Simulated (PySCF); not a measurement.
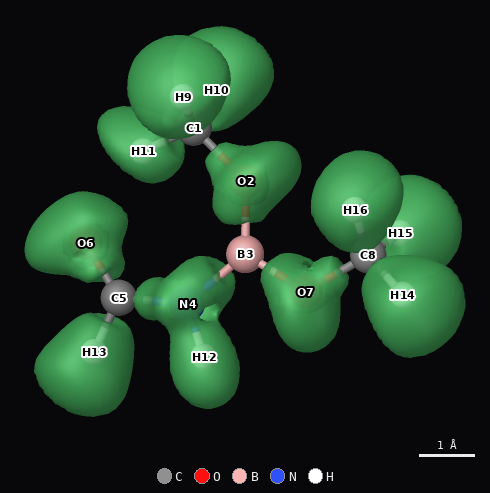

Figure 1: C3H8BNO3 (SMILES COB(NC=O)OC). Isosurface of the ELF at 0.75 (green), seen at an oblique angle. Only the valence region is drawn (cores and ρ < 0.01 e/Å³ removed).

Geometry: PBE0-D3(BJ)/def2-SVP.

Computed with CAM-B3LYP/def2-SVPD, SCF density, gas phase (PySCF 2.14.0).

Input file:

```
{"job": {"kind": "uv", "xc": "CAM-B3LYP", "basis": "def2-SVPD", "ip": true, "dynamic": true}, "charge": 0, "multiplicity": 1}
C     -1.057213     1.786057     0.275557
O      0.075048     0.950853     0.292392
B      0.260828    -0.338763    -0.034146
N     -0.677653    -1.335334    -0.558180
C     -1.982496    -1.346388    -0.954606
O     -2.766050    -0.427623    -0.939938
O      1.502685    -0.881752     0.131134
C      2.567423    -0.122784     0.639950
H     -1.259830     2.129213     1.302350
H     -0.831010     2.671296    -0.338876
H     -1.941831     1.274273    -0.125105
H     -0.220684    -2.234555    -0.678505
H     -2.288924    -2.354622    -1.326315
H      3.348726    -0.814410     0.986916
H      2.999357     0.529445    -0.137729
H      2.251155     0.516099     1.479382
```

Command:

```sh
OMP_NUM_THREADS=1 python probes_run.py task.json out
```

Question: Describe the localisation domains.

Answer: At this value the surface marks out seven regions around hydrogen nuclei, three regions on O in which the atom's valence shell and bonds are merged and one joined region spread over several atoms (H, N), in which their bonds and any lone pairs are merged.

Values along some short contacts:
C–O (1.21 Å): the ELF peaks at about 0.85 between the atoms (a multiple bond). B–O (1.34 Å): the ELF peaks at about 0.90 between the atoms; a short, strongly polar bond.

Time and hardware: the TDDFT CAM-B3LYP/def2-SVPD run behind this (16 atoms in its input) took 4.8 min of wall time on one thread of Arm Neoverse V2, with a peak memory of 1.3 GiB. The host was shared with other jobs, which can slow a run.
